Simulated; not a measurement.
**Molecular dynamics of C$_{2}$H$_{7}$AlClF (part 2 of 2)**

Continued. System: C$_{2}$H$_{7}$AlClF. Method: RKS PBE0-D4/def2-SVP.

Geometry of the input (Å):
```
Al -0.5568  -0.3342  0.2066
C  1.1093  0.3448  1.1272
C  -0.4922  -0.7611  -1.6808
F  -1.5313  -1.1843  1.2429
H  -0.1623  1.4659  0.9180
Cl -1.3770  1.9862  0.4410
H  1.8701  0.6752  0.4165
H  1.4258  -0.6314  1.5240
H  1.1559  0.9996  2.0053
H  -0.0329  0.0432  -2.2603
H  0.0878  -1.6712  -1.8622
H  -1.4964  -0.9329  -2.0782
```

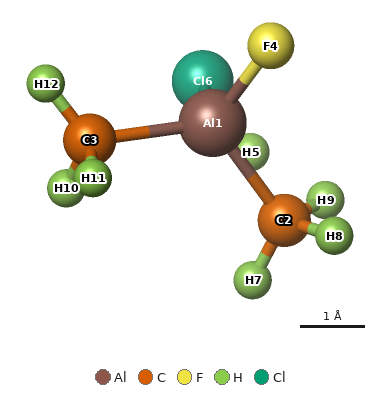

*The geometry at step 32 of the log (ball-and-stick view, seen at a tilt; atoms are numbered from 1 in the order of the input).*

## Trajectory as extended XYZ, continued
```
12
Properties=species:S:1:pos:R:3:forces:R:3 step=4 time_fs=2.0 energy=-24005.01031 temperature=537.7
Al   -0.5569   -0.3222    0.2157    0.1111  -0.0379  -0.7002
C     1.1056    0.3609    1.1249   -0.9394  -2.1779   1.3374
C    -0.5107   -0.7622   -1.6915    1.3361   1.2128   0.9724
F    -1.5357   -1.1854    1.2431   -0.2365  -0.1964   0.3371
H    -0.1115    1.5115    0.9405   -0.4358  -0.0112  -0.2087
Cl   -1.3689    1.9700    0.4382    0.2887   0.0441   0.1628
H     1.8726    0.6584    0.4818    1.5576   0.8209  -1.4528
H     1.4826   -0.6309    1.5722   -0.6115   0.9888  -0.4037
H     1.1006    1.0098    1.9950    0.1108   0.4374   0.6004
H    -0.0528    0.0579   -2.2668    0.2912   0.0263   0.0691
H     0.0538   -1.6561   -1.8860    0.6977  -0.7739  -0.0943
H    -1.4293   -0.9086   -2.1700   -2.1701  -0.3329  -0.6193
12
Properties=species:S:1:pos:R:3:forces:R:3 step=7 time_fs=3.5 energy=-24004.99550 temperature=524.7
Al   -0.5569   -0.3133    0.2219   -0.0477  -0.2570  -0.9104
C     1.1011    0.3689    1.1256   -0.0564  -2.0059   1.2173
C    -0.5222   -0.7607   -1.6977    0.7591   1.0307   0.3446
F    -1.5394   -1.1866    1.2437   -0.1522  -0.1215   0.3034
H    -0.0832    1.5454    0.9528   -0.6968  -0.0122  -0.3398
Cl   -1.3626    1.9579    0.4362    0.4504   0.1108   0.2570
H     1.9086    0.6640    0.4988    0.8896   0.6812  -0.9333
H     1.5115   -0.6089    1.5995   -0.8171   1.1272  -0.4748
H     1.0617    1.0274    2.0009    0.1773   0.2625   0.3472
H    -0.0609    0.0700   -2.2705    0.3370  -0.1490   0.2354
H     0.0442   -1.6623   -1.9060    0.5741  -0.4501   0.0023
H    -1.4267   -0.8977   -2.2519   -1.4172  -0.2167  -0.0490
12
Properties=species:S:1:pos:R:3:forces:R:3 step=11 time_fs=5.5 energy=-24004.93843 temperature=480.3
Al   -0.5570   -0.3017    0.2291   -0.2080  -0.6068  -1.1007
C     1.0954    0.3745    1.1297    1.5401  -0.2723   0.2703
C    -0.5358   -0.7562   -1.7055   -0.4317   0.0738  -1.1033
F    -1.5445   -1.1883    1.2451   -0.0337  -0.0058   0.2278
H    -0.0689    1.5903    0.9579   -0.8047   0.0178  -0.3634
Cl   -1.3539    1.9419    0.4339    0.4378   0.2948   0.2849
H     1.9792    0.6920    0.4953   -0.9741   0.0939   0.3881
H     1.5239   -0.5449    1.6214   -0.5562   0.3311  -0.1167
H     1.0159    1.0582    2.0181    0.2544  -0.1646  -0.3274
H    -0.0604    0.0810   -2.2676    0.3221  -0.2583   0.2992
H     0.0484   -1.6822   -1.9317   -0.0046   0.4494   0.2380
H    -1.4637   -0.8893   -2.3576    0.4587   0.0472   1.3031
12
Properties=species:S:1:pos:R:3:forces:R:3 step=14 time_fs=7.0 energy=-24004.78444 temperature=362.5
Al   -0.5572   -0.2936    0.2334   -0.2383  -0.9139  -1.1917
C     1.0941    0.3778    1.1334    1.6887   1.1551  -0.3685
C    -0.5466   -0.7525   -1.7134   -0.6721  -0.3721  -1.4914
F    -1.5484   -1.1896    1.2464    0.0480   0.0885   0.1578
H    -0.0780    1.6244    0.9527   -0.6540   0.0495  -0.2600
Cl   -1.3470    1.9300    0.4323    0.1871   0.5095   0.2084
H     2.0126    0.7168    0.4989   -1.6570  -0.1667   0.8024
H     1.5189   -0.4872    1.6344   -0.0233  -0.7656   0.4350
H     0.9878    1.0783    2.0244    0.2672  -0.3376  -0.6562
H    -0.0520    0.0831   -2.2580    0.2914  -0.2114   0.2310
H     0.0528   -1.6883   -1.9456   -0.3124   0.8286   0.3554
H    -1.4848   -0.8826   -2.4077    1.0747   0.1360   1.7776
12
Properties=species:S:1:pos:R:3:forces:R:3 step=18 time_fs=9.0 energy=-24004.81058 temperature=382.1
Al   -0.5578   -0.2840    0.2377   -0.1424  -1.3519  -1.2563
C     1.0967    0.3855    1.1374    0.9892   1.5451  -0.5533
C    -0.5628   -0.7485   -1.7278   -0.2597  -0.1996  -0.8307
F    -1.5536   -1.1912    1.2484    0.1371   0.2138   0.0600
H    -0.1099    1.6716    0.9381   -0.0408   0.0602   0.0513
Cl   -1.3377    1.9148    0.4303   -0.5887   0.8868  -0.0680
H     2.0035    0.7447    0.5291   -1.3306  -0.1622   0.5240
H     1.5128   -0.4380    1.6673    0.3900  -1.4448   0.7689
H     0.9589    1.0944    2.0116    0.1889  -0.2114  -0.5783
H    -0.0311    0.0794   -2.2381    0.2259  -0.0480   0.0753
H     0.0487   -1.6699   -1.9524   -0.2942   0.5960   0.3441
H    -1.4789   -0.8693   -2.4166    0.7252   0.1160   1.4632
12
Properties=species:S:1:pos:R:3:forces:R:3 step=21 time_fs=10.5 energy=-24004.89188 temperature=443.0
Al   -0.5583   -0.2780    0.2398   -0.0134  -1.6459  -1.2655
C     1.1009    0.3943    1.1393    0.1682   0.0418   0.3163
C    -0.5755   -0.7459   -1.7404    0.7375   0.5104   0.4967
F    -1.5572   -1.1921    1.2500    0.1929   0.2992  -0.0102
H    -0.1361    1.7084    0.9278    0.6514   0.0379   0.3704
Cl   -1.3311    1.9040    0.4288   -1.4125   1.1747  -0.3746
H     1.9634    0.7617    0.5650   -0.1417   0.1621  -0.2725
H     1.5166   -0.4348    1.7098    0.1038  -0.6859   0.2157
H     0.9421    1.1011    1.9875    0.0573   0.1058  -0.1512
H    -0.0097    0.0750   -2.2210    0.1064   0.0469  -0.0249
H     0.0385   -1.6410   -1.9489    0.0129  -0.0506   0.2242
H    -1.4563   -0.8564   -2.3865   -0.4628   0.0035   0.4756
12
Properties=species:S:1:pos:R:3:forces:R:3 step=25 time_fs=12.5 energy=-24004.68221 temperature=284.0
Al   -0.5591   -0.2721    0.2409    0.1328  -1.8959  -1.2210
C     1.1066    0.4055    1.1432   -1.0199  -2.2525   1.6579
C    -0.5898   -0.7407   -1.7553    2.3358   1.4963   2.3002
F    -1.5618   -1.1927    1.2521    0.2639   0.3898  -0.0960
H    -0.1478    1.7588    0.9272    1.1062   0.0350   0.5830
Cl   -1.3237    1.8907    0.4265   -2.0245   1.4006  -0.5962
H     1.9116    0.7921    0.5997    1.6158   0.6964  -1.3916
H     1.5235   -0.4491    1.7705   -0.3271   0.5821  -0.7137
H     0.9211    1.1148    1.9525   -0.1309   0.5114   0.5083
H     0.0215    0.0706   -2.1991   -0.1646   0.0786  -0.1362
H     0.0265   -1.6069   -1.9374    0.3963  -0.9000   0.0412
H    -1.4482   -0.8396   -2.3356   -2.1838  -0.1419  -0.9358
12
Properties=species:S:1:pos:R:3:forces:R:3 step=28 time_fs=14.0 energy=-24004.70711 temperature=301.9
Al   -0.5596   -0.2694    0.2406    0.1827  -1.9508  -1.1436
C     1.1091    0.4097    1.1492   -0.6136  -2.2701   1.4618
C    -0.5961   -0.7339   -1.7621    1.9501   1.3763   2.1731
F    -1.5648   -1.1927    1.2536    0.3150   0.4339  -0.1543
H    -0.1306    1.7974    0.9405    0.6327   0.0401   0.3845
Cl   -1.3196    1.8817    0.4243   -1.6450   1.4509  -0.4222
H     1.9073    0.8301    0.5947    1.2368   0.3539  -1.0545
H     1.5218   -0.4486    1.8006   -0.3389   0.9559  -0.9656
H     0.9025    1.1367    1.9372   -0.1443   0.4696   0.6161
H     0.0414    0.0693   -2.1860   -0.3521   0.0930  -0.2417
H     0.0262   -1.6014   -1.9272    0.2378  -0.9069  -0.0115
H    -1.4904   -0.8300   -2.3161   -1.4611  -0.0458  -0.6419
12
Properties=species:S:1:pos:R:3:forces:R:3 step=32 time_fs=16.0 energy=-24004.75880 temperature=340.7
Al   -0.5600   -0.2683    0.2388    0.2031  -1.8889  -0.9995
C     1.1111    0.4097    1.1610    0.5095  -0.1945   0.1244
C    -0.5997   -0.7213   -1.7655    0.3124   0.2849   1.1210
F    -1.5683   -1.1919    1.2552    0.3723   0.4611  -0.2221
H    -0.0902    1.8499    0.9695   -0.4317  -0.0493  -0.0842
Cl   -1.3155    1.8711    0.4210   -0.6660   1.5251   0.0097
H     1.9358    0.8884    0.5582   -0.4857  -0.7269   0.3043
H     1.5096   -0.4178    1.8103    0.0766   0.5097  -0.5279
H     0.8738    1.1794    1.9353    0.0603  -0.0969   0.1662
H     0.0559    0.0709   -2.1771   -0.4567   0.1365  -0.3933
H     0.0311   -1.6213   -1.9138   -0.4372  -0.1333   0.0052
H    -1.5863   -0.8180   -2.3069    0.9430   0.1726   0.4963
12
Properties=species:S:1:pos:R:3:forces:R:3 step=35 time_fs=17.5 energy=-24004.59586 temperature=216.5
Al   -0.5601   -0.2692    0.2366    0.2504  -1.7974  -0.8596
C     1.1133    0.4089    1.1703    0.4424   1.5613  -0.8964
C    -0.6013   -0.7111   -1.7654   -0.3091  -0.3966   0.7967
F    -1.5705   -1.1907    1.2562    0.3970   0.4627  -0.2655
H    -0.0680    1.8883    0.9903   -0.9674  -0.1538  -0.3302
Cl   -1.3130    1.8642    0.4185   -0.1697   1.6167   0.2372
H     1.9497    0.9168    0.5349   -1.1491  -1.1695   0.8926
H     1.5017   -0.3814    1.8036    0.6163  -0.3803   0.2593
H     0.8533    1.2104    1.9392    0.2382  -0.5420  -0.2071
H     0.0556    0.0753   -2.1798   -0.4455   0.1394  -0.4577
H     0.0255   -1.6414   -1.9037   -0.8037   0.4298   0.0016
H    -1.6409   -0.8052   -2.2906    1.9003   0.2296   0.8292
12
Properties=species:S:1:pos:R:3:forces:R:3 step=39 time_fs=19.5 energy=-24004.61103 temperature=228.4
Al   -0.5599   -0.2727    0.2325    0.4325  -1.6847  -0.6138
C     1.1174    0.4123    1.1800   -0.2998   2.2144  -1.3050
C    -0.6042   -0.6985   -1.7630   -0.2147  -0.5109   0.9698
F    -1.5726   -1.1883    1.2570    0.3910   0.4467  -0.3152
H    -0.0709    1.9341    1.0069   -1.1165  -0.2193  -0.4194
Cl   -1.3098    1.8566    0.4155   -0.0647   1.7356   0.3086
H     1.9311    0.9164    0.5328   -0.9315  -1.0243   0.7995
H     1.5129   -0.3477    1.8053    0.9664  -1.0156   0.8379
H     0.8342    1.2331    1.9374    0.3400  -0.7594  -0.3576
H     0.0405    0.0856   -2.1987   -0.3838   0.0442  -0.4116
H    -0.0083   -1.6538   -1.8905   -0.7628   0.6066  -0.0660
H    -1.6519   -0.7807   -2.2424    1.6440   0.1668   0.5727
12
Properties=species:S:1:pos:R:3:forces:R:3 step=42 time_fs=21.0 energy=-24004.80783 temperature=378.1
Al   -0.5593   -0.2769    0.2288    0.6567  -1.6179  -0.3876
C     1.1199    0.4193    1.1848   -0.8772   0.6567  -0.2453
C    -0.6068   -0.6901   -1.7591    0.6374   0.0282   1.4677
F    -1.5737   -1.1859    1.2572    0.3570   0.4239  -0.3468
H    -0.1005    1.9632    1.0092   -0.7818  -0.1655  -0.2861
Cl   -1.3075    1.8521    0.4134   -0.4308   1.7754   0.1623
H     1.8941    0.8906    0.5509    0.0461  -0.3570   0.0181
H     1.5441   -0.3455    1.8254    0.5374  -0.3736   0.2883
H     0.8280    1.2319    1.9275    0.2824  -0.5663  -0.1659
H     0.0195    0.0945   -2.2232   -0.3099  -0.0842  -0.2865
H    -0.0526   -1.6486   -1.8821   -0.3622   0.2335  -0.1581
H    -1.6193   -0.7581   -2.1917    0.2449   0.0468  -0.0601
12
Properties=species:S:1:pos:R:3:forces:R:3 step=46 time_fs=23.0 energy=-24004.73914 temperature=327.2
Al   -0.5577   -0.2845    0.2234    0.9920  -1.5060  -0.0475
C     1.1206    0.4296    1.1910   -1.5397  -2.1718   1.3955
C    -0.6080   -0.6785   -1.7496    2.0511   0.9939   2.1178
F    -1.5746   -1.1819    1.2568    0.2854   0.3783  -0.3795
H    -0.1624    1.9972    1.0044    0.2820   0.0454   0.2205
Cl   -1.3050    1.8478    0.4107   -1.5107   1.6796  -0.3546
H     1.8520    0.8480    0.5705    1.6194   0.7116  -1.3466
H     1.6009   -0.3514    1.8586   -0.2798   0.6549  -0.6645
H     0.8285    1.2135    1.9108    0.0573   0.1030   0.3928
H    -0.0185    0.1033   -2.2648   -0.1294  -0.2180  -0.0994
H    -0.1216   -1.6369   -1.8766    0.3205  -0.5888  -0.3043
H    -1.5765   -0.7268   -2.1293   -2.1483  -0.0821  -0.9302
12
Properties=species:S:1:pos:R:3:forces:R:3 step=49 time_fs=24.5 energy=-24004.74026 temperature=328.1
Al   -0.5556   -0.2916    0.2194    1.1953  -1.3500   0.2323
C     1.1181    0.4334    1.1981   -0.8210  -2.8454   0.9774
C    -0.6051   -0.6680   -1.7382    1.2805   1.0521   1.6638
F    -1.5748   -1.1784    1.2560    0.2249   0.3280  -0.3951
H    -0.2043    2.0233    1.0052    1.1155   0.2255   0.6609
Cl   -1.3040    1.8458    0.4085   -2.3254   1.5111  -0.8014
H     1.8555    0.8305    0.5562    1.2843   0.6735  -1.1229
H     1.6386   -0.3423    1.8693   -0.5958   0.8457  -0.8923
H     0.8308    1.2008    1.9067   -0.0885   0.6035   0.7372
H    -0.0505    0.1048   -2.2990    0.0600  -0.2264  -0.0133
H    -0.1671   -1.6404   -1.8798    0.5167  -0.7606  -0.3582
H    -1.5902   -0.7050   -2.1027   -1.8464  -0.0569  -0.6885
12
Properties=species:S:1:pos:R:3:forces:R:3 step=53 time_fs=26.5 energy=-24004.87912 temperature=433.7
Al   -0.5514   -0.3027    0.2143    1.3476  -1.0070   0.6315
C     1.1130    0.4310    1.2098    0.6788  -1.5271  -0.7887
C    -0.5983   -0.6513   -1.7189   -1.0779  -0.0176   0.1906
F    -1.5748   -1.1732    1.2543    0.1510   0.2377  -0.3979
H    -0.2240    2.0656    1.0277    0.9663   0.2037   0.5840
Cl   -1.3050    1.8446    0.4048   -2.1237   1.4247  -0.7501
H     1.8958    0.8265    0.5059   -0.5268  -0.0215   0.4100
H     1.6698   -0.3040    1.8556   -0.4267   0.2892  -0.4609
H     0.8315    1.2033    1.9247    0.0050   0.5293   0.4699
H    -0.0906    0.0994   -2.3449    0.2510  -0.1793   0.0684
H    -0.2121   -1.6670   -1.8955    0.2342   0.0671  -0.2336
H    -1.6602   -0.6776   -2.0865    0.5212   0.0009   0.2767
12
Properties=species:S:1:pos:R:3:forces:R:3 step=56 time_fs=28.0 energy=-24004.79286 temperature=368.1
Al   -0.5469   -0.3121    0.2110    1.3959  -0.6844   0.9372
C     1.1102    0.4257    1.2172    0.7432   0.0699  -1.6253
C    -0.5950   -0.6387   -1.7036   -1.9541  -0.8604  -0.7701
F    -1.5745   -1.1690    1.2524    0.0997   0.1573  -0.3834
H    -0.2145    2.1022    1.0592    0.0588  -0.0543   0.0399
Cl   -1.3072    1.8447    0.4014   -1.1645   1.5392  -0.2323
H     1.9176    0.8250    0.4743   -1.3202  -0.2635   1.0946
H     1.6824   -0.2671    1.8330    0.1027  -0.5315   0.2546
H     0.8319    1.2184    1.9504    0.2010  -0.0024  -0.1319
H    -0.1150    0.0907   -2.3777    0.2897  -0.1714   0.1909
H    -0.2391   -1.6873   -1.9134   -0.0107   0.7969  -0.0412
H    -1.7060   -0.6572   -2.0699    1.5585   0.0045   0.6670
12
Properties=species:S:1:pos:R:3:forces:R:3 step=60 time_fs=30.0 energy=-24004.70670 temperature=302.5
Al   -0.5392   -0.3253    0.2078    1.4542  -0.2742   1.3160
C     1.1084    0.4191    1.2226    0.1705   1.1630  -1.6151
C    -0.5960   -0.6243   -1.6857   -1.8932  -1.2319  -1.5328
F    -1.5740   -1.1631    1.2493    0.0202   0.0443  -0.3440
H    -0.2026    2.1482    1.1007   -0.8862  -0.4053  -0.5787
Cl   -1.3112    1.8463    0.3968   -0.1452   1.6920   0.3642
H     1.9035    0.8148    0.4679   -1.2941  -0.1412   1.0333
H     1.7043   -0.2376    1.8133    0.5461  -1.1563   0.8269
H     0.8395    1.2368    1.9786    0.3209  -0.5730  -0.7117
H    -0.1378    0.0733   -2.4143    0.2675  -0.1466   0.4214
H    -0.2755   -1.6876   -1.9380   -0.0749   1.0350   0.1651
H    -1.7162   -0.6299   -2.0260    1.5142  -0.0060   0.6555
```

## Key numbers

| quantity | value |
| --- | --- |
| outcome | finished |
| mean temperature over the second half | 325 K |
| trajectory | 60 steps, 30 fs |
| ensemble | nve |
| temperature in the input | 700 K |
| time step | 0.5 fs |
| potential energy (last step) | −24004.7067 eV |
| mean-field energy (last step) | −24004.4982 eV |
| dispersion energy (last step) | −0.2085 eV |
| SCF solution under orbital rotations (last step) | stable |
| largest force (length of the vector) (last step) | 2.730 eV/Å |
| dipole moment (last step) | 3.25 D |
| wall time | 67 s (CPU time 7.9 min) |
| peak memory | 0.58 GiB |

## Remarks

So short a trajectory is not equilibrated.
